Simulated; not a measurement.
## Single-point calculation of P2H4

The run: single-point calculation of P2H4. Method and program: revPBE/def2-SVP, RKS, dispersion D3(BJ)-ATM.

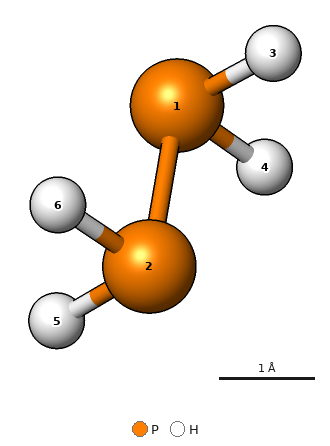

The structure (ball-and-stick view, seen at a tilt; atoms are numbered from 1 in the order of the input). Bond lengths as drawn: H–P 1.39 to 1.40 Å and P–P 2.15 Å.

**Key numbers**

| quantity | value |
| --- | --- |
| outcome | converged |
| total energy | −684.756030 hartree |
| SCF energy | −684.744769 hartree |
| dispersion energy | −0.011261 hartree |
| basis functions | 56 |
| SCF solution under orbital rotations | stable |
| hardware | 1 thread of Intel Xeon @ 2.70GHz, 189 GiB of memory available, shared host |
| wall time | 0.95 s |
| peak memory | 0.095 GiB |

**Input**
```yaml
crystal:
  periodic: [false, false, false]
  atoms:
    - {symbol: P, position_ang: [0.240590, 1.627340, -0.561200]}
    - {symbol: P, position_ang: [-1.302590, 0.195740, -0.110370]}
    - {symbol: H, position_ang: [0.100870, 2.303520, 0.651270]}
    - {symbol: H, position_ang: [1.271570, 0.837740, -0.055930]}
    - {symbol: H, position_ang: [-1.121080, -0.508290, -1.301320]}
    - {symbol: H, position_ang: [-2.314400, 0.978020, -0.671600]}
basis:
  gaussian:
    orbitals: def2-SVP
hamiltonian:
  xc: {name: revPBE}
  dispersion: d3bjatm
```

Launch command:
```bash
dft run in.yaml --threads 1 --pin off --max-ram 2610MiB --events-out events.jsonl --progress --plain --runs-dir runs
```

**What the program printed**
```
Functional definition: revPBE
  name "revPBE"
  parameter kappa = 1.245
  parameter beta = 0.06672455060314922
  exchange = pbe_x(kappa = kappa, mu = beta*pi^2/3)
  correlation = pbe_c(beta = beta)
646 factors; their error is unknown
mean field evaluation 1: about -18632.1834 eV, gradient 1.3e1 eV
mean field evaluation 2: about -18632.6268 eV, gradient 8.3e0 eV
mean field evaluation 4: about -18632.8633 eV, gradient 5.0e-1 eV
mean field evaluation 8: about -18632.8544 eV, gradient 9.5e-3 eV
mean field -18632.85435669 eV, -684.7447678061 hartree, gradient 3.1e-5 eV, S^2 0.000000; 0 other end points of the search recorded, 0 dependent functions left out
reference -18632.85438679 eV, -684.7447689122 hartree; 17, 17 occupied and 39, 39 virtual orbitals, 646 factors
Total energy: -18633.16081128 eV, -684.7560298045 hartree
```
